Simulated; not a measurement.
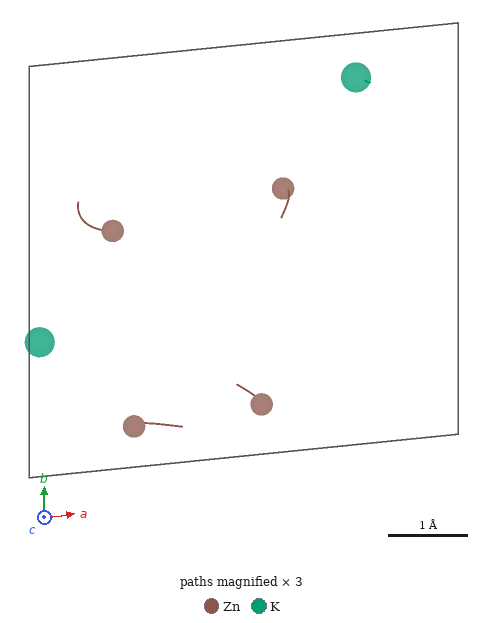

Molecular dynamics of an amorphous cell of composition KZn₂ (6 atoms in the cell), 60 fs long. Lines trace each atom's path, in the colour of its element; spheres stand at the starting positions. The excursions are magnified 3 times. Seen along the c axis in the simulation cell.

Level of theory: DFT, PAW plane waves, PBE. Run with plane-wave cutoff 420 eV; k-point mesh 3 × 3 × 3; Fermi-Dirac smearing 0.05 eV; constant energy (NVE); velocities drawn for 300 K; time step 1 fs.

Question: What do the traces tell about the motion?

Answer: In the second half of the run the atoms are, in the root-mean-square, this far from where they began (common drift taken out): Zn 0.16 Å, K 0.10 Å. The run lasts only 60 fs, too short to tell vibration from diffusion.

Limits of the set-up: the k-point mesh may be coarse for a cell with partly filled bands; the periodic images lie only 5.0 Å apart, so the values are limited by the cell's size.

The run took 4 min on 2 threads of Arm Neoverse N1 (shared host), peak memory 0.47 GiB.
